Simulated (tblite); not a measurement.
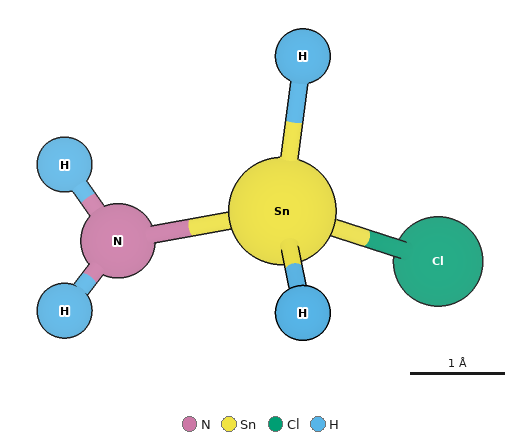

*The input geometry (ball-and-stick view, seen at a tilt). Sticks mark near contacts.*

Bond lengths as drawn: Cl–Sn 2.34 Å, H–N 1.01 Å, H–Sn 1.70 Å and N–Sn 2.00 Å.

## Polarizability calculation, with input and output: SnNH₄Cl

The run: polarizability calculation of SnNH₄Cl, SMILES [NH2][SnH2][Cl]. Method and program: GFN1-xTB, R-SCC (tblite 0.8.0).

The geometry comes from this level: PBE0-D4/def2-TZVP.

## Input (job.py)
```python
"""GFN1-xTB finite-field polarizability"""
import json
import numpy as np
from tblite.interface import Calculator
from tblite.library import ffi
from tblite.interface import symbols_to_numbers

symbols = list(map(str, np.loadtxt("molecule.xyz", skiprows=2, usecols=0, dtype=str, ndmin=1)))
numbers = np.array(symbols_to_numbers(symbols))
positions = np.loadtxt("molecule.xyz", skiprows=2, usecols=(1, 2, 3), ndmin=2) / 0.52917721

def dipole(field):
    tb = Calculator("GFN1-xTB", numbers, positions, charge=0, uhf=0)
    tb.set("verbosity", 0)
    tb.set("accuracy", 0.01)
    tb.add("electric-field", ffi.new("double[3]", list(field)))
    return tb.singlepoint()

F = 0.001  # field step, atomic units
res = dipole([0.0, 0.0, 0.0])
alpha = np.array([(dipole(F * v).get('dipole') - dipole(-F * v).get('dipole')) / (2 * F) for v in np.eye(3)])
print(f"E = {res.get('energy'):.8f} Eh")
print("polarizability tensor (bohr^3)")
for row in alpha:
    print("".join(f"{v:12.4f}" for v in row))
w = np.linalg.eigvalsh((alpha + alpha.T) / 2)
print("principal values", np.round(w, 3), " isotropic %.3f" % w.mean())
out = {k: np.asarray(res.get(k)).tolist() for k in ("energy", "gradient", "charges", "dipole", "orbital-energies", "orbital-occupations")}
out.update(symbols=symbols, positions=(positions * 0.529177210903).tolist(), alpha=alpha.tolist())
json.dump(out, open("results.json", "w"))
```

## File molecule.xyz
```
7
start geometry
N     -0.972800    -0.020100    -0.835200
Sn     0.562300     0.041400     0.449100
Cl     0.846400    -2.133500     1.251000
H     -1.803500     0.485500    -0.566500
H     -0.756400     0.165200    -1.803000
H      0.172800     0.976800     1.814600
H      2.012400     0.416800    -0.355700
```

Command:
```bash
python job.py
```

## Log
```
E = -12.11228969 Eh
polarizability tensor (bohr^3)
     66.3969     -4.2242      1.7478
     -4.2239     79.0742     -7.0514
      1.7478     -7.0521     68.9038
principal values [64.893 65.611 83.872]  isotropic 71.458
```

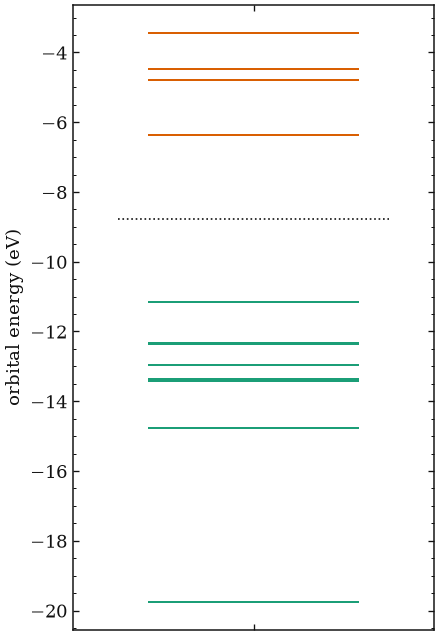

*Orbital energies near the frontier; the dotted line parts filled from empty levels, and levels within 0.02 eV of each other stand side by side.*

Highest filled −11.16 eV, lowest empty −6.37 eV, 4.79 eV apart.

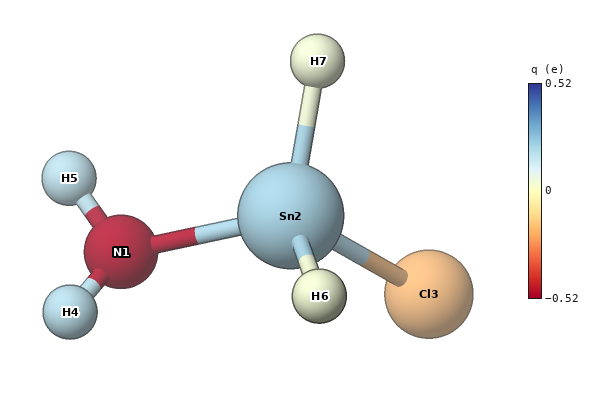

*Mulliken charges, as the colour of each atom (ball-and-stick view, seen at a tilt; atoms are numbered from 1 in the order of the input).*

By element: N −0.49, Sn +0.22, Cl −0.20 and H +0.04 to +0.19 e.

## Key numbers

- outcome: converged
- total energy: −12.112290 hartree
- basis functions: 30
- largest force: 0.746 eV/Å
- HOMO: −11.16 eV
- LUMO: −6.37 eV
- dipole moment: 4.77 D
- hardware: 1 thread of Intel Xeon @ 2.70GHz, 189 GiB of memory available, shared host
- peak memory: 0.067 GiB

Timing: the tblite run behind this (7 atoms in its input) needed 0.39 s of wall time on one thread of Intel Xeon at 2.7 GHz. The machine was shared, so the time is rough.
